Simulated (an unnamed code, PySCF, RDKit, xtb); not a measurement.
# Solving C2F2O−, step by step, part 2 of 2

Given the formula C2F2O− (charge -1, odd number of electrons) and nothing else, which arrangement of the atoms is the most stable in the gas at 298.15 K, and what are its properties?

xtb, the unnamed code and PySCF; isolated molecules. Earlier steps stand in the parts before.

### Step 12. Free energies and the winner

Energies in kcal/mol from c452a; G adds the thermal terms to the CCSD(T)/def2-SVPD + MP2/def2-TZVPPD - MP2/def2-SVPD energy. The columns left of the relaxed level are at the tight-binding geometries.

| label | SMILES | spin | GFN2-xTB | HF/STO-3G | r2SCAN-D4/def2-SVPD | BLYP-D3(BJ)/def2-SVPD | HF/def2-SVPD | MP2/def2-SVPD | CCSD(T)/def2-SVPD + MP2/def2-TZVPPD - MP2/def2-SVPD | G | share at equilibrium | T1 |
| --- | --- | --- | --- | --- | --- | --- | --- | --- | --- | --- | --- | --- |
| c452a | [O][C]([F])[C][F] ‡ | doublet | 0.0 | 0.0 | 0.0 | 0.0 | 0.0 | 0.0 | 0.0 | 0.0 | 75.8 % | 0.022 |
| c333 | [O][C]([F])[C][F] ‡ | doublet | -0.8 | 1.0 | 0.4 | -0.5 | 1.6 | 0.9 | 0.5 | 0.7 | 24.2 % | 0.022 |
| c119 | [O-][C]=C(F)F | doublet | -5.1 | 3.1 | 6.4 | 3.6 | 10.8 | 6.0 | 7.5 | 7.4 | < 0.1 % | 0.026 |

‡ marks the bonded skeleton alone, with all bonds drawn single: no Lewis structure was assigned that passes a check against the bond lengths.

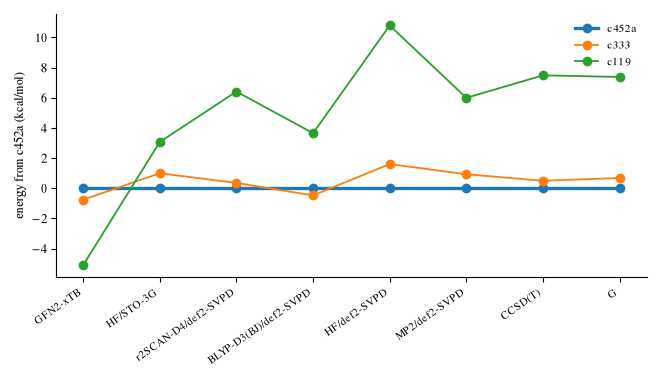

The finalists at each level, measured from c452a.

Lowest found: c452a, `[O][C]([F])[C][F]` ‡, a doublet of point group Cs. Bond lengths: C1–C2 1.460 Å, C1–F3 1.456 Å, C2–F4 1.437 Å, C1–O5 1.228 Å. Angles: C1–C2–F4 104.1°, C2–C1–F3 108.3°, C2–C1–O5 136.1°, F3–C1–O5 115.5°.

```xyz
5

C     0.0168   -1.0836    1.3895
C    -0.7865   -0.6594    0.2466
F    -0.8829   -1.3998    2.4900
F     0.1826   -0.3707   -0.7745
O     1.2127   -1.2289    1.6254
```

‡ marks the bonded skeleton alone, with all bonds drawn single: no Lewis structure was assigned that passes a check against the bond lengths.

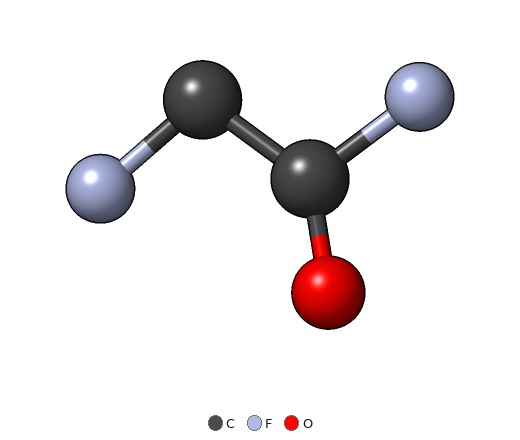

The lowest structure found, seen from a chosen angle (carbon dark grey, fluorine light blue, oxygen red).

### Step 13. Density, orbitals and dipole (PBE0/def2-TZVPD)

File input.yaml:

```yaml
crystal:
  periodic: [false, false, false]
  atoms:
    - {symbol: C, position_ang: [0.016794, -1.083568, 1.389546]}
    - {symbol: C, position_ang: [-0.786524, -0.659419, 0.246557]}
    - {symbol: F, position_ang: [-0.882943, -1.399848, 2.490043]}
    - {symbol: F, position_ang: [0.182634, -0.370668, -0.774462]}
    - {symbol: O, position_ang: [1.212694, -1.228907, 1.625431]}
basis:
  gaussian:
    orbitals: def2-TZVPD
total_charge: -1
magnetization:
  spin_polarized: true
  initial_magnetization: 1
hamiltonian:
  xc: pbe0
output: {forces: true, orbitals: {seedname: orbitals}}
```

On the command line:

```console
$ dft run input.yaml --threads 2 --pin off --max-ram 4350MiB --events-out events.jsonl --progress --plain --runs-dir runs
```

The program printed, shortened:

```text
Warning: RAYON_NUM_THREADS=2 ignored (pool sized by the plan → 2); use --threads N
Functional definition: PBE0
  name "PBE0"
[...]
926 factors; their error is unknown
[...]
mean field -9547.59172161 eV, -350.8675241792 hartree, gradient 3.7e-5 eV, S^2 0.756584; 2 other end points of the search recorded, 0 dependent functions left out
[...]
reference -9547.59176050 eV, -350.8675256083 hartree; 20, 19 occupied and 174, 175 virtual orbitals, 926 factors
Total energy: -9547.59176050 eV, -350.8675256083 hartree
Atom 0 at     0.016794    -1.083568     1.389546 Å, force     0.755859    -0.272242     0.684882 eV/Å
Atom 1 at    -0.786524    -0.659419     0.246557 Å, force     0.818897     0.023530    -0.197523 eV/Å
Atom 2 at    -0.882943    -1.399848     2.490043 Å, force     0.807757     0.282807    -0.984774 eV/Å
Atom 3 at     0.182634    -0.370668    -0.774462 Å, force    -0.597909    -0.232126     0.789962 eV/Å
Atom 4 at     1.212694    -1.228907     1.625431 Å, force    -1.784604     0.198031    -0.292548 eV/Å
Dipole moment:     0.211825    -0.068798     0.174321 e Å
```

Wall time 7.8 s (2 threads of Arm Neoverse V1, shared host).

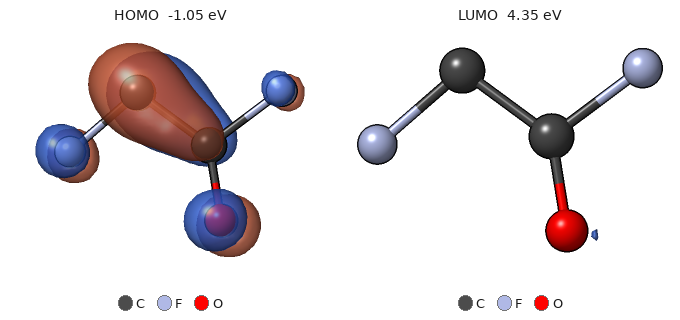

Frontier orbitals of this run (spin up), surfaces at ±0.2 Å^-3/2.

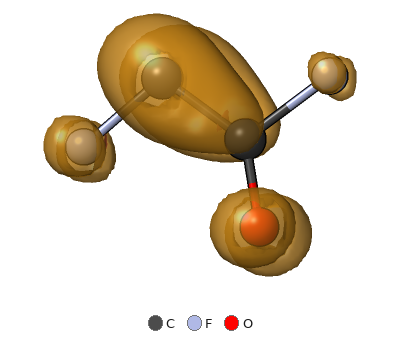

Spin density, surfaces at ±0.03 e/Å³.

### Step 14. Frequencies after a tight-binding relaxation (GFN2-xTB)

File start.xyz:

```xyz
5
c452a
C      0.016794    -1.083568     1.389546
C     -0.786524    -0.659419     0.246557
F     -0.882943    -1.399848     2.490043
F      0.182634    -0.370668    -0.774462
O      1.212694    -1.228907     1.625431
```

On the command line:

```console
$ xtb start.xyz --gfn 2 --ohess tight --chrg -1 --uhf 1
```

The program printed, shortened:

```text
* xtb version 6.7.1
[...]
          :  # basis functions                  20          :
[...]
          :  # electrons                        29          :
[...]
          :  Hamiltonian                  GFN2-xTB          :
[...]
          :  net charge                         -1          :
          :  unpaired electrons                  1          :
[...]
   *** convergence criteria satisfied after 11 iterations ***
[...]
   *** GEOMETRY OPTIMIZATION CONVERGED AFTER 8 ITERATIONS ***
[...]
   *** convergence criteria satisfied after 3 iterations ***
[...]
         ::                     SUMMARY                     ::
         :::::::::::::::::::::::::::::::::::::::::::::::::::::
         :: total energy             -17.930059857499 Eh    ::
         :: gradient norm              0.000125263093 Eh/a0 ::
         :: HOMO-LUMO gap              4.261344637732 eV    ::
         ::.................................................::
         :: SCC energy               -18.001451135390 Eh    ::
         :: -> isotropic ES            0.167437243885 Eh    ::
         :: -> anisotropic ES         -0.005872636601 Eh    ::
         :: -> anisotropic XC         -0.005483899866 Eh    ::
         :: -> dispersion             -0.002277172221 Eh    ::
         :: repulsion energy           0.071391277891 Eh    ::
         :: add. restraining           0.000000000000 Eh    ::
         :: total charge              -1.000000000000 e     ::
         :::::::::::::::::::::::::::::::::::::::::::::::::::::
[...]
        15        1.0000           -0.1414482              -3.8490 (HOMO)
        16                          0.0151534               0.4123 (LUMO)
[...]
     #   Z          covCN         q      C6AA      α(0)
     1   6          2.617     0.332    21.366     7.560
     2   6          1.763    -0.187    36.715     9.797
     3   9          0.780    -0.361    13.045     4.266
     4   9          0.785    -0.307    12.402     4.160
     5   8          0.856    -0.476    23.270     6.468
[...]
          | TOTAL ENERGY              -17.930059857500 Eh   |
          | TOTAL ENTHALPY            -17.909943736991 Eh   |
          | TOTAL FREE ENERGY         -17.944555732339 Eh   |
          | GRADIENT NORM               0.000125183657 Eh/α |
[...]
```

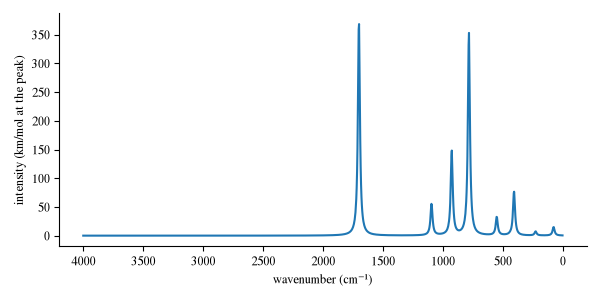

Harmonic infrared spectrum, unscaled, lines broadened by 10 cm⁻¹.

### Step 15. Electronic excitations (TD-B3LYP/def2-SVPD)

File geometry.xyz:

```xyz
5
C2F2O
C      0.016794    -1.083568     1.389546
C     -0.786524    -0.659419     0.246557
F     -0.882943    -1.399848     2.490043
F      0.182634    -0.370668    -0.774462
O      1.212694    -1.228907     1.625431
```

File input.py:

```python
from pyscf import gto, dft, tdscf

mol = gto.M(
    atom='geometry.xyz',
    verbose=3,
    spin=1,
    max_memory=3100,
    basis='def2-svpd',
    charge=-1,
)

mf = dft.UKS(mol, xc='b3lyp')
mf = mf.density_fit(auxbasis='def2-universal-jkfit')
mf.grids.level = 2
mf.max_cycle = 100
mf.kernel()
if not mf.converged:
    mf = mf.newton().run(mf.mo_coeff, mf.mo_occ)

e_final = mf.e_tot
print('E(%s) = %.9f' % ('B3LYP', e_final))

td = tdscf.TDA(mf)
td.nstates = 5
td.kernel()
td.analyze()
roots = td.e * 27.211386
osc = td.oscillator_strength()
print('state   eV      nm      f')
for i, (w, f) in enumerate(zip(roots, osc), 1):
    print('%3d %9.4f %8.1f %9.5f' % (i, w, 1239.842 / w, f))
```

On the command line:

```console
$ OMP_NUM_THREADS=2 python input.py
```

The program printed:

```text
WARN: HOMO -0.202725563812485 >= LUMO -0.202725563812485

converged SCF energy = -350.835448929456  <S^2> = 0.75506001  2S+1 = 2.0050536
E(B3LYP) = -350.835448929
Excitation energies (eV)
[1.25712831 3.99296589 4.82195242 5.0115521  5.10364906]

** Excitation energies and oscillator strengths **
state   eV      nm      f
  1    1.2571    986.2   0.00236
  2    3.9930    310.5   0.00063
  3    4.8220    257.1   0.00144
  4    5.0116    247.4   0.01667
  5    5.1036    242.9   0.00205
```

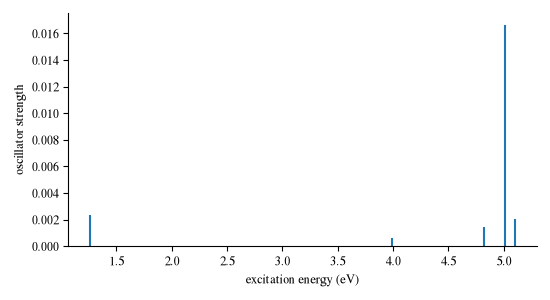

Vertical excitations as sticks.

The roots found:

| excited state | energy (eV) | strength |
| --- | --- | --- |
| 1 | 1.257 | 0.0024 |
| 2 | 3.993 | 0.0006 |
| 3 | 4.822 | 0.0014 |
| 4 | 5.012 | 0.0167 |
| 5 | 5.104 | 0.0021 |

### Step 16. One electron fewer at the same geometry (PBE0/def2-TZVPD)

File input.yaml:

```yaml
basis:
  gaussian:
    orbitals: def2-TZVPD
crystal:
  periodic: [false, false, false]
  atoms:
    - {symbol: C, position_ang: [0.016794, -1.083568, 1.389546]}
    - {symbol: C, position_ang: [-0.786524, -0.659419, 0.246557]}
    - {symbol: F, position_ang: [-0.882943, -1.399848, 2.490043]}
    - {symbol: F, position_ang: [0.182634, -0.370668, -0.774462]}
    - {symbol: O, position_ang: [1.212694, -1.228907, 1.625431]}
hamiltonian:
  xc: pbe0
```

On the command line:

```console
$ dft run input.yaml --threads 2 --pin off --max-ram 4350MiB --events-out events.jsonl --progress --plain --runs-dir runs
```

The program printed:

```text
Warning: RAYON_NUM_THREADS=2 ignored (pool sized by the plan → 2); use --threads N
[... 2 set-up lines as earlier in the session ...]
  parameter a = 0.25
  parameter kappa = 0.804
  parameter beta = 0.06672455060314922
  exchange = (1 - a)*pbe_x(kappa = kappa, mu = beta*pi^2/3) + a*exact_x
  correlation = pbe_c(beta = beta)
926 factors; their error is unknown
mean field evaluation 1: about -9540.8343 eV, gradient 4.6e1 eV
mean field evaluation 2: about -9526.6802 eV, gradient 9.8e1 eV
mean field evaluation 4: about -9544.0661 eV, gradient 7.3e0 eV
mean field evaluation 8: about -9544.1432 eV, gradient 6.5e-2 eV
mean field evaluation 16: about -9544.1636 eV, gradient 3.7e-5 eV
mean field -9544.16361171 eV, -350.7415434639 hartree, gradient 3.7e-5 eV, S^2 0.000000; 0 other end points of the search recorded, 0 dependent functions left out
reference -9544.16365336 eV, -350.7415449946 hartree; 19, 19 occupied and 175, 175 virtual orbitals, 926 factors
Total energy: -9544.16365336 eV, -350.7415449946 hartree
```

Run time: 2.6 s. Hardware: 2 threads of Arm Neoverse V1, shared host.

Difference from the parent: 3.43 eV. Only this spin of the product was run; a higher spin can lie lower.

### Step 17. The quartet at the same geometry (PBE0/def2-TZVPD)

input.yaml, as its differences from that of step 16:

```diff
@@ -1,4 +1 @@
-basis:
-  gaussian:
-    orbitals: def2-TZVPD
 crystal:
@@ -11,3 +8,6 @@
     - {symbol: O, position_ang: [1.212694, -1.228907, 1.625431]}
-hamiltonian:
-  xc: pbe0
+basis:
+  gaussian: {orbitals: def2-TZVPD}
+total_charge: -1
+hamiltonian: {xc: pbe0}
+magnetization: {spin_polarized: true, initial_magnetization: 3}
```

On the command line:

```console
$ dft run input.yaml --threads 2 --pin off --max-ram 4350MiB --events-out events.jsonl --progress --plain --runs-dir runs
```

The program printed, shortened:

```text
Warning: RAYON_NUM_THREADS=2 ignored (pool sized by the plan → 2); use --threads N
[... 2 set-up lines as earlier in the session ...]
[...]
926 factors; their error is unknown
[...]
a density is far from that of the atoms, so the factors are made again for it
1313 factors; integrals over basis functions are off by at most 9.2e-4 eV
mean field -9543.14805945 eV, -350.7042226068 hartree, gradient 7.5e-6 eV, S^2 3.758813; 0 other end points of the search recorded, 0 dependent functions left out
reference -9543.14808385 eV, -350.7042235033 hartree; 21, 18 occupied and 173, 176 virtual orbitals, 1313 factors
Total energy: -9543.14808385 eV, -350.7042235033 hartree
```

Run time: 51 s. Hardware: 2 threads of Arm Neoverse V1, shared host; peak memory 0.68 GiB.

It lies 4.44 eV above the doublet.

### Step 18. Stability of the SCF solution (PBE0/def2-SVP)

File calc.py:

```python
# [O-]/C(F)=[C]/F
from pyscf import gto, dft

mol = gto.M(
    atom='''
C      0.016794    -1.083568     1.389546
C     -0.786524    -0.659419     0.246557
F     -0.882943    -1.399848     2.490043
F      0.182634    -0.370668    -0.774462
O      1.212694    -1.228907     1.625431
''',
    spin=1,
    verbose=3,
    max_memory=3100,
    charge=-1,
    basis='def2-svp',
)

mf = dft.UKS(mol)
mf.xc = 'pbe0'
mf = mf.density_fit(auxbasis='def2-universal-jkfit')
mf.grids.level = 3
mf.max_cycle = 100
mf.kernel()
if not mf.converged:
    mf = mf.newton().run(mf.mo_coeff, mf.mo_occ)

e_tot = mf.e_tot
print(f'total energy: {e_tot:.8f} hartree')
mo_i, mo_e, stable_i, stable_e = mf.stability(internal=True, external=True, return_status=True)
print('stable: internal', stable_i, 'external', stable_e)
```

On the command line:

```console
$ OMP_NUM_THREADS=2 python calc.py
```

The program printed:

```text
WARN: HOMO -0.198852471941247 >= LUMO -0.198852471941246

converged SCF energy = -350.427329989198  <S^2> = 0.75585751  2S+1 = 2.005849
total energy: -350.42732999 hartree
<class 'pyscf.df.df_jk.DFUKS'> wavefunction is stable in the internal stability analysis
<class 'pyscf.df.df_jk.DFUKS'> wavefunction is stable in the real -> complex stability analysis
<class 'pyscf.df.df_jk.DFUKS'> wavefunction has an UHF/UKS -> GHF/GKS instability
stable: internal True external False
```

The stability test raises a flag; for an open shell a flag towards a general spinor solution can be the free rotation of the spin.

### Step 19. Results

The summary covers parts 1 to 2.

| quantity | value |
| --- | --- |
| lowest structure found | [O][C]([F])[C][F] ‡, doublet, Cs |
| next finalist | [O][C]([F])[C][F] ‡, doublet, 0.7 kcal/mol higher in G |
| share at equilibrium, among the finalists | 75.8 % |
| funnel | 25 starts, 5 minima at GFN2-xTB, 5 screening runs, 3 relaxed, 3 ranked |
| harmonic wavenumbers, lowest and highest (BLYP-D3(BJ)/def2-SVPD) | 61 and 1648 cm⁻¹ |
| rotational constants, same geometry | 0.3763, 0.1286, 0.09585 cm⁻¹ |
| HOMO energy (highest over α and β) (PBE0/def2-TZVPD) | -1.05 eV |
| LUMO energy (lowest over α and β) (PBE0/def2-TZVPD) | 2.65 eV |
| lowest excitation (TD-B3LYP/def2-SVPD) | 1.26 eV (f = 0.002) |
| strongest of the states computed, same level | 5.01 eV (f = 0.017) |
| vertical detachment energy | 3.43 eV |
| vertical quartet less doublet | +4.44 eV |

In words: The search ends on `[O][C]([F])[C][F]` ‡. The next finalist is drawn with the same bonds. At 0.7 kcal/mol the two aren't resolved. HF/STO-3G, r2SCAN-D4/def2-SVPD, BLYP-D3(BJ)/def2-SVPD, HF/def2-SVPD and MP2/def2-SVPD already put its bonding pattern lowest among the structures in one piece; GFN2-xTB favours the doublet [O-][C]=C(F)F. In an anion, excitations above the detachment energy lie in the continuum and hang on the basis, so they needn't be bound states. The stability test raises a flag; for an open shell a flag towards a general spinor solution can be the free rotation of the spin. Lowest found is not proven lowest: the search is finite, and each finalist counts with one conformer.

‡ marks the bonded skeleton alone, with all bonds drawn single: no Lewis structure was assigned that passes a check against the bond lengths.
